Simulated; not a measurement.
# Ti4Ru: a trial structure relaxed, part 2 of 3

The task: take a trial cell of Ti4Ru to zero force and stress.

DFT PBE, scalar-relativistic, plane waves, PAW. Earlier steps stand in the parts before.

### Step 3. A loose first relaxation

input.yaml

```yaml
crystal:
  lattice:
    - [4.41413485, 0.0, 0.0]
    - [-2.20706743, 3.82275292, 0.0]
    - [0.0, 0.0, 4.50251865]
  atoms:
    - { symbol: Ti, position: [0.0, 0.0, 0.5] }
    - { symbol: Ti, position: [0.50290403, 0.0, 0.5] }
    - { symbol: Ti, position: [0.0, 0.50290403, 0.5] }
    - { symbol: Ti, position: [0.49709597, 0.49709597, 0.5] }
    - { symbol: Ru, position: [0.0, 0.0, 0.0] }
basis:
  ecutwfc: 420
kpoints:
  mp_grid: { grid: [6, 6, 4] }
hamiltonian:
  xc: pbe
scf:
  occupations: { method: gaussian, width: 0.1 }
  lower_state_search: "off"
output:
  forces: true
  stress: true
  eigenvalues: true
relax:
  adjacent_minimum: "off"
  f_tol: 0.04
  max_steps: 70
  cell: { stress_tol: 0.4 }
```

Run with:

```sh
$ dft run input.yaml --threads 1 --pin off --max-ram 2560MiB --backend cpu --events-out ev --progress --plain --runs-dir out
```

Output:

```text
Warning: RAYON_NUM_THREADS=1 ignored (pool sized by the plan → 1); use --threads N
Engine: dft, x86_64-unknown-linux-gnu
Pseudopotentials: kind: paw
Pseudopotential: Ti, paw, valence charge 12, recommended cutoff 420 eV (normal), Ti.paw
Pseudopotential: Ru, paw, valence charge 16, recommended cutoff 420 eV (normal), Ru.paw
Functional definition: PBE
  parameter kappa = 0.804
  parameter beta = 0.06672455060314922
  exchange = pbe_x(kappa = kappa, mu = beta*pi^2/3)
  correlation = pbe_c(beta = beta)
Crystal: 5 atoms, lattice volume = 75.976 Å³
Basis set: ecut = 420 eV, 1509 PW (Γ), exchange–correlation on 60×60×64 points (8 copies of the dense FFT grid, shifted against one another)
Bands: 39, of which v1, the nominal top of the filled ones, is band 32 counted from 1 (31 counted from 0)
Symmetry: 12 space group operations
Space group: P-62m (ITA 189), of the structure as read, at distance tolerance 4.2e-5 Å
k-points: 21 of 144 (time reversal used)
Non-local potential: Ti, projectors of the file, l = 0: 3, l = 1: 2, l = 2: 3, l = 3: 1
Non-local potential: Ru, projectors of the file, l = 0: 3, l = 1: 2, l = 2: 2, l = 3: 1
PAW form: soft (Blöchl's): semilocal exchange-correlation on the pseudo side does not see the compensation charge
PAW one-centre angular grid: Ti, 590 points (default); XC on 64 Gauss nodes
PAW one-centre angular grid: Ru, 590 points (default); XC on 64 Gauss nodes
Initial density: superposition of atomic densities (neutral atoms: chi_scale 0, normalization atom), corrected by the library's trained network
Initial wavefunctions: pseudopotential atomic-orbital guess
Functional: x = pbe(κ = 0.804, μ = 0.2195149727645171), c = pbe(β = 0.06672455060314922)
SCF iter   1: F=—  HF=-15865.553416 eV  |F-HF|=—  |Δ(HF+E_count)|=         —  Δρ=2.15e-2  dr2=3.85e-1  ethr=1.77e-3  ⟨swp⟩=5.3  Hψ=2933  notcnv=0
preconditioner: auto → Kerker (q_TF=auto, 2.651 Å⁻¹)  [metal: Δε(μ)=0.003 eV  Ē_g=3.685 eV  σ=0.100 eV  W_gap=0.02  n_scr=20 (ndim 8)  ℏωp=20.9 eV  f_vac=0.007  D(μ)=7.35/eV (n_scr^D=82)]
SCF iter   2: F=—  HF=-15865.520849 eV  |F-HF|=—  |Δ(HF+E_count)|=   3.26e-2  Δρ=9.96e-3  dr2=8.40e-2  ethr=6.02e-4  ⟨swp⟩=2.0  Hψ=1116  notcnv=0  defer=28
SCF iter   3: F=—  HF=-15865.515106 eV  |F-HF|=—  |Δ(HF+E_count)|=   5.74e-3  Δρ=2.14e-3  dr2=5.20e-3  ethr=1.31e-4  ⟨swp⟩=2.0  Hψ=994  notcnv=0  defer=28
SCF iter   4: F=—  HF=-15865.514871 eV  |F-HF|=—  |Δ(HF+E_count)|=   2.35e-4  Δρ=4.90e-4  dr2=3.19e-4  ethr=8.13e-6  ⟨swp⟩=2.0  Hψ=1018  notcnv=0  defer=28
SCF iter   5: F=—  HF=-15865.514867 eV  |F-HF|=—  |Δ(HF+E_count)|=   4.47e-6  Δρ=1.44e-4  dr2=1.77e-5  ethr=4.99e-7  ⟨swp⟩=2.1  Hψ=1079  notcnv=0  defer=28
SCF iter   6: F=—  HF=-15865.514833 eV  |F-HF|=—  |Δ(HF+E_count)|=   3.39e-5  Δρ=4.53e-5  dr2=2.02e-6  ethr=2.77e-8  ⟨swp⟩=2.0  Hψ=1311  notcnv=0  defer=28
SCF iter   7: F=—  HF=-15865.514833 eV  |F-HF|=—  |Δ(HF+E_count)|=   2.38e-7  Δρ=1.48e-5  dr2=2.97e-7  ethr=3.16e-9  ⟨swp⟩=2.0  Hψ=1185  notcnv=0  defer=28
SCF iter   8: F=-15865.514833 eV  HF=-15865.514833 eV  |F-HF|=3.98e-9  |Δ(HF+E_count)|=   2.79e-8  Δρ=4.79e-6  dr2=2.54e-8  ethr=1.56e-10  ⟨swp⟩=11.2  Hψ=3243  notcnv=0
SCF 1 converged in 8 iterations: F = -15865.514833 eV  dr2 = 2.54e-8
relax step   1: F+E_penalty+E_count = -15865.51483286 eV  Δ(F+E_penalty+E_count) = +0.000e0 eV  max|allowed force component| = 3.219e-2 eV/Å  Δτ_max = 0.0000 Å  P = +48.294 GPa  Ω = 75.976 Å³  (8 SCF iters, dr2 threshold 1.00e-7 eV, accepted)
Crystal: 5 atoms, lattice volume = 83.831 Å³
Basis set: ecut = 420 eV, 1653 PW (Γ), exchange–correlation on 60×60×64 points (8 copies of the dense FFT grid, shifted against one another)
Initial density: handed on by an earlier stage of this run
Initial wavefunctions: those handed on with the density
SCF iter   1: F=—  HF=-15869.305760 eV  |F-HF|=—  |Δ(HF+E_count)|=         —  Δρ=7.12e-2  dr2=1.15e1  ethr=3.10e-3  ⟨swp⟩=7.8  Hψ=3194  notcnv=0
preconditioner: auto → Kerker (q_TF=auto, 2.608 Å⁻¹)  [metal: Δε(μ)=0.020 eV  Ē_g=3.700 eV  σ=0.100 eV  W_gap=0.11  n_scr=20 (ndim 8)  ℏωp=19.9 eV  f_vac=0.002  D(μ)=7.15/eV (n_scr^D=82)]
SCF iter   2: F=—  HF=-15868.457593 eV  |F-HF|=—  |Δ(HF+E_count)|=   8.48e-1  Δρ=2.29e-2  dr2=1.56e0  ethr=3.10e-3  ⟨swp⟩=2.2  Hψ=1265  notcnv=0  defer=32
SCF iter   3: F=—  HF=-15868.294851 eV  |F-HF|=—  |Δ(HF+E_count)|=   1.63e-1  Δρ=7.07e-3  dr2=8.70e-2  ethr=2.44e-3  ⟨swp⟩=2.0  Hψ=979  notcnv=0  defer=32
SCF iter   4: F=—  HF=-15868.271342 eV  |F-HF|=—  |Δ(HF+E_count)|=   2.35e-2  Δρ=3.29e-3  dr2=2.06e-2  ethr=1.36e-4  ⟨swp⟩=2.1  Hψ=1369  notcnv=0  defer=29
SCF iter   5: F=—  HF=-15868.268927 eV  |F-HF|=—  |Δ(HF+E_count)|=   2.42e-3  Δρ=1.66e-3  dr2=3.85e-3  ethr=3.22e-5  ⟨swp⟩=1.9  Hψ=969  notcnv=0  defer=28
SCF iter   6: F=—  HF=-15868.268494 eV  |F-HF|=—  |Δ(HF+E_count)|=   4.33e-4  Δρ=5.07e-4  dr2=3.95e-4  ethr=6.02e-6  ⟨swp⟩=2.0  Hψ=893  notcnv=0  defer=28
SCF iter   7: F=—  HF=-15868.268310 eV  |F-HF|=—  |Δ(HF+E_count)|=   1.84e-4  Δρ=1.35e-4  dr2=1.91e-5  ethr=6.18e-7  ⟨swp⟩=2.1  Hψ=1381  notcnv=0  defer=28
SCF iter   8: F=—  HF=-15868.268313 eV  |F-HF|=—  |Δ(HF+E_count)|=   3.07e-6  Δρ=6.40e-5  dr2=4.22e-6  ethr=2.99e-8  ⟨swp⟩=2.4  Hψ=1286  notcnv=0  defer=28
SCF iter   9: F=-15868.268313 eV  HF=-15868.268313 eV  |F-HF|=8.75e-8  |Δ(HF+E_count)|=   1.35e-7  Δρ=1.29e-5  dr2=1.95e-7  ethr=7.81e-10  ⟨swp⟩=10.0  Hψ=4100  notcnv=0
SCF 2 converged in 9 iterations: F = -15868.268313 eV  dr2 = 1.95e-7
relax step   2: F+E_penalty+E_count = -15868.26831286 eV  Δ(F+E_penalty+E_count) = -2.753e0 eV  max|allowed force component| = 4.094e-2 eV/Å  Δτ_max = 0.0001 Å  P = +30.073 GPa  Ω = 83.831 Å³  energy of the carried Pulay correction = -3.641e-3 eV  (9 SCF iters, dr2 threshold 5.00e-7 eV, accepted)
Crystal: 5 atoms, lattice volume = 91.003 Å³
Basis set: ecut = 420 eV, 1749 PW (Γ), exchange–correlation on 60×60×64 points (8 copies of the dense FFT grid, shifted against one another)
SCF iter   1: F=—  HF=-15870.765939 eV  |F-HF|=—  |Δ(HF+E_count)|=         —  Δρ=5.36e-2  dr2=6.95e0  ethr=3.10e-3  ⟨swp⟩=8.6  Hψ=3274  notcnv=0
preconditioner: auto → Kerker (q_TF=auto, 2.573 Å⁻¹)  [metal: Δε(μ)=0.030 eV  Ē_g=3.374 eV  σ=0.100 eV  W_gap=0.17  n_scr=20 (ndim 8)  ℏωp=19.1 eV  f_vac=0.002  D(μ)=8.31/eV (n_scr^D=94)]
SCF iter   2: F=—  HF=-15870.262379 eV  |F-HF|=—  |Δ(HF+E_count)|=   5.04e-1  Δρ=1.72e-2  dr2=9.30e-1  ethr=3.10e-3  ⟨swp⟩=2.2  Hψ=1181  notcnv=0  defer=31
SCF iter   3: F=—  HF=-15870.166094 eV  |F-HF|=—  |Δ(HF+E_count)|=   9.63e-2  Δρ=4.88e-3  dr2=4.87e-2  ethr=1.45e-3  ⟨swp⟩=2.0  Hψ=1000  notcnv=0  defer=31
SCF iter   4: F=—  HF=-15870.153663 eV  |F-HF|=—  |Δ(HF+E_count)|=   1.24e-2  Δρ=1.58e-3  dr2=5.70e-3  ethr=7.61e-5  ⟨swp⟩=2.1  Hψ=1196  notcnv=0  defer=28
SCF iter   5: F=—  HF=-15870.152845 eV  |F-HF|=—  |Δ(HF+E_count)|=   8.18e-4  Δρ=9.42e-4  dr2=1.52e-3  ethr=8.90e-6  ⟨swp⟩=2.0  Hψ=941  notcnv=0  defer=28
SCF iter   6: F=—  HF=-15870.152704 eV  |F-HF|=—  |Δ(HF+E_count)|=   1.41e-4  Δρ=2.26e-4  dr2=9.92e-5  ethr=2.37e-6  ⟨swp⟩=2.0  Hψ=880  notcnv=0  defer=28
SCF iter   7: F=—  HF=-15870.152461 eV  |F-HF|=—  |Δ(HF+E_count)|=   2.43e-4  Δρ=7.22e-5  dr2=5.54e-6  ethr=1.55e-7  ⟨swp⟩=2.0  Hψ=1410  notcnv=0  defer=28
SCF iter   8: F=—  HF=-15870.152462 eV  |F-HF|=—  |Δ(HF+E_count)|=   1.08e-6  Δρ=2.57e-5  dr2=6.54e-7  ethr=8.65e-9  ⟨swp⟩=2.8  Hψ=1449  notcnv=0  defer=28
SCF iter   9: F=-15870.152462 eV  HF=-15870.152462 eV  |F-HF|=1.03e-8  |Δ(HF+E_count)|=   1.05e-7  Δρ=4.49e-6  dr2=1.57e-8  ethr=7.81e-10  ⟨swp⟩=10.4  Hψ=3729  notcnv=0
SCF 3 converged in 9 iterations: F = -15870.152462 eV  dr2 = 1.57e-8
relax step   3: F+E_penalty+E_count = -15870.15246214 eV  Δ(F+E_penalty+E_count) = -1.884e0 eV  max|allowed force component| = 5.407e-2 eV/Å  Δτ_max = 0.0015 Å  P = +17.472 GPa  Ω = 91.003 Å³  energy of the carried Pulay correction = -6.708e-3 eV  (9 SCF iters, dr2 threshold 5.00e-7 eV, accepted)
[... from here on, the SCF cycles and remarks between the steps are left out ...]
relax step   4: F+E_penalty+E_count = -15871.25946507 eV  Δ(F+E_penalty+E_count) = -1.107e0 eV  max|allowed force component| = 3.545e-2 eV/Å  Δτ_max = 0.0038 Å  P = +8.309 GPa  Ω = 97.593 Å³  energy of the carried Pulay correction = -9.339e-3 eV  (9 SCF iters, dr2 threshold 5.00e-7 eV, accepted)
relax step   5: F+E_penalty+E_count = -15871.61943786 eV  Δ(F+E_penalty+E_count) = -3.600e-1 eV  max|allowed force component| = 1.777e-2 eV/Å  Δτ_max = 0.0049 Å  P = +0.178 GPa  Ω = 103.469 Å³  energy of the carried Pulay correction = -1.157e-2 eV  (8 SCF iters, dr2 threshold 5.00e-7 eV, accepted)
relax step   6: F+E_penalty+E_count = -15871.62440935 eV  Δ(F+E_penalty+E_count) = -4.971e-3 eV  max|allowed force component| = 1.034e-2 eV/Å  Δτ_max = 0.0010 Å  P = -0.550 GPa  Ω = 104.219 Å³  energy of the carried Pulay correction = -1.180e-2 eV  (6 SCF iters, dr2 threshold 5.00e-7 eV, accepted)
relax step   7: F+E_penalty+E_count = -15871.62618916 eV  Δ(F+E_penalty+E_count) = -1.780e-3 eV  max|allowed force component| = 1.350e-3 eV/Å  Δτ_max = 0.0013 Å  P = +0.045 GPa  Ω = 103.685 Å³  energy of the carried Pulay correction = -1.162e-2 eV  (6 SCF iters, dr2 threshold 5.00e-7 eV, accepted)
relax step   8: F+E_penalty+E_count = -15871.92043187 eV  Δ(F+E_penalty+E_count) = -2.942e-1 eV  max|allowed force component| = 1.335e-3 eV/Å  Δτ_max = 0.0000 Å  P = +4.490 GPa  Ω = 103.685 Å³  stress off target by 6.28e0 GPa  SCF on the basis re-selected at this cell (its energy is not comparable with the rows above)  (7 SCF iters)
relax step   9: F+E_penalty+E_count = -15872.01690423 eV  Δ(F+E_penalty+E_count) = -9.647e-2 eV  max|allowed force component| = 1.515e-4 eV/Å  Δτ_max = 0.0002 Å  P = +1.550 GPa  Ω = 107.442 Å³  energy of the carried Pulay correction = -8.144e-4 eV  (7 SCF iters, dr2 threshold 5.00e-7 eV, accepted)
relax step  10: F+E_penalty+E_count = -15872.03104909 eV  Δ(F+E_penalty+E_count) = -1.414e-2 eV  max|allowed force component| = 1.305e-4 eV/Å  Δτ_max = 0.0000 Å  P = -0.209 GPa  Ω = 110.031 Å³  energy of the carried Pulay correction = -1.684e-3 eV  (7 SCF iters, dr2 threshold 5.00e-7 eV, accepted)
Basis set: ecut = 420 eV, 2133 PW (Γ), exchange–correlation on 80×80×60 points (8 copies of the dense FFT grid, shifted against one another)
iter 1 solved again at ethr=8.63e-7 eV; its pass at ethr=3.10e-3 eV (dr2=5.52e-4 eV) is discarded
SCF iter   1: F=—  HF=-15872.031330 eV  |F-HF|=—  |Δ(HF+E_count)|=         —  Δρ=2.86e-4  dr2=2.56e-6  ethr=8.63e-7  ⟨swp⟩=3.4  Hψ=4834  notcnv=0
preconditioner: auto → Kerker (q_TF=auto, 2.493 Å⁻¹)  [metal: Δε(μ)=0.012 eV  Ē_g=2.653 eV  σ=0.100 eV  W_gap=0.07  n_scr=26 (ndim 8)  ℏωp=17.3 eV  f_vac=0.000  D(μ)=8.47/eV (n_scr^D=94)]
SCF iter   2: F=—  HF=-15872.031760 eV  |F-HF|=—  |Δ(HF+E_count)|=   4.30e-4  Δρ=1.45e-4  dr2=6.47e-7  ethr=4.00e-9  ⟨swp⟩=2.1  Hψ=1432  notcnv=0
SCF iter   3: F=—  HF=-15872.031917 eV  |F-HF|=—  |Δ(HF+E_count)|=   1.57e-4  Δρ=8.81e-6  dr2=3.15e-8  ethr=1.01e-9  ⟨swp⟩=2.0  Hψ=1152  notcnv=0
SCF iter   4: F=—  HF=-15872.031917 eV  |F-HF|=—  |Δ(HF+E_count)|=   4.57e-7  Δρ=1.95e-6  dr2=9.23e-9  ethr=4.93e-11  ⟨swp⟩=1.8  Hψ=928  notcnv=0
iter 5 did not close the SCF: its close was put off for the readings that it lacked (scf_convergence_deferred on its scf_iter line)
SCF iter   5: F=-15872.031917 eV  HF=-15872.031917 eV  |F-HF|=5.89e-10  |Δ(HF+E_count)|=   1.82e-9  Δρ=9.65e-7  dr2=1.69e-9  ethr=1.44e-11  ⟨swp⟩=2.0  Hψ=956  notcnv=0
SCF iter   6: F=-15872.031917 eV  HF=-15872.031917 eV  |F-HF|=9.46e-11  |Δ(HF+E_count)|=  3.09e-11  Δρ=3.38e-7  dr2=1.83e-10  ethr=2.64e-12  ⟨swp⟩=3.6  Hψ=2831  notcnv=0
SCF 11 converged in 6 iterations: F = -15872.031917 eV  dr2 = 1.83e-10
relax step  11: F+E_penalty+E_count = -15872.03191742 eV  Δ(F+E_penalty+E_count) = -8.683e-4 eV  max|allowed force component| = 1.305e-4 eV/Å  Δτ_max = 0.0000 Å  P = -0.248 GPa  Ω = 110.031 Å³  stress off target by 3.47e-1 GPa  SCF on the basis re-selected at this cell (its energy is not comparable with the rows above)  (6 SCF iters)
basis re-selected at this cell: Δ(F+E_penalty+E_count) = -8.683e-4 eV, ΔP = -0.039 GPa vs the last step (what re-selecting the basis moved, of the pressure what is left beyond the Pulay correction that the steps carried, after the strain that the cell walked since its last selection, with what the two solves' SCF thresholds leave and, on support functions, any second-order correction that the steps lacked; it is no measure of the basis error at this ecutwfc). The dense FFT grid was sized anew with the basis: this SCF ran on 40×40×30 points, the steps before it on 36×36×30, so part of this shift can come from that change (see relax.cell in the input reference). This SCF's stress stands 3.47e-1 GPa from its target on what of the cell is left free (relax.cell.stress_tol is 4.00e-1 GPa) and its largest allowed force component is 1.30e-4 eV/Å (relax.f_tol is 4.00e-2 eV/Å): within both
SCF converged after 6 iterations
Free energy (F): -15872.031917 eV
Harris-Foulkes:  -15872.031917 eV  (|F-HF|=9.46e-11)
Internal energy: -15871.989556 eV  (E = F + TS)
E sigma→0 (E₀):  -15872.010737 eV
Entropy (-TS):   -0.042362 eV (-8.472 meV/atom)
Fermi energy:    10.153770 eV
--- Per-component energies (eV) ---
  E_band       = -1027.697940
  E_kinetic    = 1610.199355
  E_local      = -6814.959530  (includes V_loc(G=0)·N_el)
  E_nonlocal   = 385.992486
  E_hartree    = 2713.736875
  E_xc         = -576.351793
  E_vxc        = -721.443408  (∫ρ·V_xc dr)
  E_paw        = -7657.174353  (= ΣΔE_a)
  E_vpaw       = -914.961440  (= ΣTr[D̂ρ^β])
  E_aug_tail   = 0.000332  (compensation charges beyond the density's cutoff)
  E_ewald      = -5533.432929
  E_smearing   = -0.042362  (= −TS)
  E_closure    = -0.000000  (closes the sum)
  Σ components = -15872.031917   (vs F -15872.031917, Δ=0.00e0)
--- Forces (eV/Å), atoms counted from 1 ---
  atom   1  Ti     0.00000000     0.00000000     0.00000000
  atom   2  Ti     0.00013045     0.00000000    -0.00000000
  atom   3  Ti    -0.00006523     0.00011298     0.00000000
  atom   4  Ti    -0.00006523    -0.00011298    -0.00000000
  atom   5  Ru     0.00000000    -0.00000000     0.00000000
  max |Σ_I F_I| component: 1.38e-20 eV/Å
--- Stress (GPa, compression-positive) ---
       -0.347433       0.000000      -0.000000
        0.000000      -0.347433      -0.000000
       -0.000000      -0.000000      -0.050531
  P = ⅓ Tr σ = -0.2485 GPa (-2.485 kbar)
--- Band table (eV; the first three rows and the last of 21) ---
  k-point 0: bands = ["-61.7816", "-46.6974", "-46.5560", "-46.5560", "-45.8743", "-32.4477", "-31.6663", "-31.6663", "-23.3139", "-23.2110", "-23.2110", "-23.0689", "-22.9567", "-22.9567", "-22.6395", "-22.4849", "-22.4849", "-22.0273", "-22.0273", "-22.0083", "5.1230", "6.5449", "6.7213", "6.7213", "7.6639", "7.6639", "8.0226", "9.0644", "9.5913", "9.7272", "9.7272", "11.2429", "11.2429", "11.3070", "11.3070", "11.8427", "11.8427", "12.1095", "12.1095"]
  k-point 1: bands = ["-61.7805", "-46.6976", "-46.5559", "-46.5559", "-45.8950", "-32.3124", "-31.6647", "-31.6647", "-23.3136", "-23.2125", "-23.2125", "-23.0728", "-22.9583", "-22.9583", "-22.6395", "-22.4852", "-22.4852", "-22.2444", "-22.0327", "-22.0327", "5.5825", "7.2428", "7.2428", "7.6932", "7.8877", "7.8877", "8.0634", "8.7152", "9.3112", "9.5743", "9.5743", "10.1070", "10.1070", "11.3077", "11.3077", "11.8755", "12.2049", "12.2049", "12.4551"]
  k-point 2: bands = ["-61.7794", "-46.6977", "-46.5559", "-46.5559", "-45.9156", "-32.1725", "-31.6630", "-31.6630", "-23.3134", "-23.2140", "-23.2140", "-23.0779", "-22.9598", "-22.9598", "-22.6394", "-22.4855", "-22.4855", "-22.4813", "-22.0381", "-22.0381", "6.2758", "7.9244", "8.1294", "8.1938", "8.1938", "8.3841", "8.3841", "8.7859", "8.7859", "9.0895", "9.3243", "9.3243", "9.8471", "11.1049", "11.2788", "11.2788", "12.3919", "12.3919", "12.4202"]
  k-point 20: bands = ["-61.7794", "-46.6236", "-46.6236", "-46.5584", "-45.9217", "-32.1726", "-31.6631", "-31.6631", "-23.0153", "-23.0153", "-23.0107", "-23.0107", "-22.9748", "-22.9624", "-22.8071", "-22.8071", "-22.5561", "-22.4869", "-22.1580", "-22.1580", "7.6334", "7.6334", "8.4064", "8.7197", "8.7197", "8.7361", "9.3034", "9.3034", "9.5082", "9.5082", "9.6882", "9.9307", "10.1341", "10.1341", "10.7833", "10.7833", "10.8157", "10.8157", "11.9946"]
--- Relaxed structure (9 steps of the walk, 9 accepted, 2 SCFs on fresh bases) ---
  F+E_penalty+E_count = -15872.03191742 eV   max|allowed force component| = 1.305e-4 eV/Å   (the final SCF, on the basis selected at the relaxed cell)
  cell:  # Å, volume = 110.0309 Å³
    - [5.4245826562313235, 3.5475629415827944e-9, 7.025248297607043e-34]
    - [-2.712291331187941, 4.697826383451012, 7.261576171981007e-36]
    - [7.165914165810985e-34, 4.222770847710044e-34, 4.317689027227819]
  atoms:
    - { symbol: Ti, position: [5.0083364761975995e-20, 7.444976828226256e-21, 0.5] }
    - { symbol: Ti, position: [0.49999574205236413, 7.17837158343291e-20, 0.5] }
    - { symbol: Ti, position: [1.1102230246251565e-16, 0.49999574205236424, 0.5] }
    - { symbol: Ti, position: [0.5000042579476356, 0.5000042579476357, 0.5] }
    - { symbol: Ru, position: [5.0083364761975676e-20, 7.444976828226134e-21, 2.3182538441796384e-69] }
```

Wall time 77 s (1 thread of Intel Xeon at 2.70GHz, shared host); peak memory 0.42 GiB.

Step by step:

| step | energy from step 1 (eV/cell) | largest force component (eV/Å) | pressure (GPa) | volume (Å³) |
| --- | --- | --- | --- | --- |
| 1 | 0.0000 | 0.0322 | 48.29 | 75.98 |
| 2 | -2.7535 | 0.0409 | 30.07 | 83.83 |
| 3 | -4.6376 | 0.0541 | 17.47 | 91.00 |
| 4 | -5.7446 | 0.0354 | 8.31 | 97.59 |
| 5 | -6.1046 | 0.0178 | 0.18 | 103.47 |
| 6 | -6.1096 | 0.0103 | -0.55 | 104.22 |
| 7 | -6.1114 | 0.0014 | 0.05 | 103.68 |
| 8 | -6.4056 | 0.0013 | 4.49 | 103.68 |
| 9 | -6.5021 | 0.0002 | 1.55 | 107.44 |
| 10 | -6.5162 | 0.0001 | -0.21 | 110.03 |
| 11 | -6.5171 | 0.0001 | -0.25 | 110.03 |

Step 1 is the start. Steps 8, 11 each repeat the geometry before them on a plane-wave basis chosen anew, so the energy can jump there without any move.

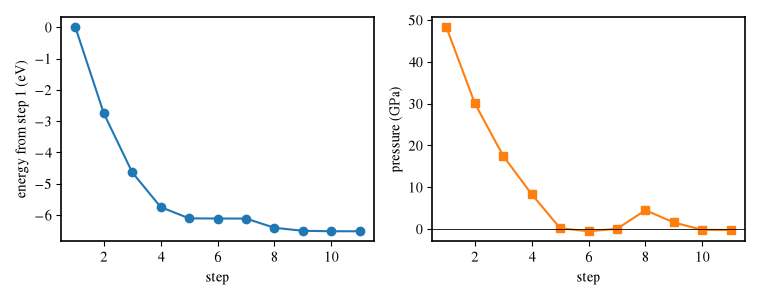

Energy and pressure along the relaxation.

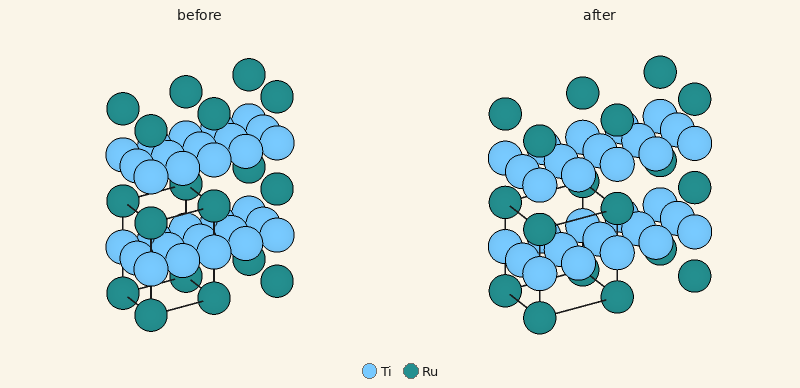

Before and after, at one scale.

|  | before | after | change |
| --- | --- | --- | --- |
| a (Å) | 4.414 | 5.425 | +22.9 % |
| b (Å) | 4.414 | 5.425 | +22.9 % |
| c (Å) | 4.503 | 4.318 | -4.1 % |
| volume (Å³/atom) | 15.20 | 22.01 | +44.8 % |
| shortest distance (Å) | 2.194 | 2.159 | -1.6 % |
| space group (0.01 Å) | P-62m | P6/mmm | changed |

(Continued in part 3 of 3.)
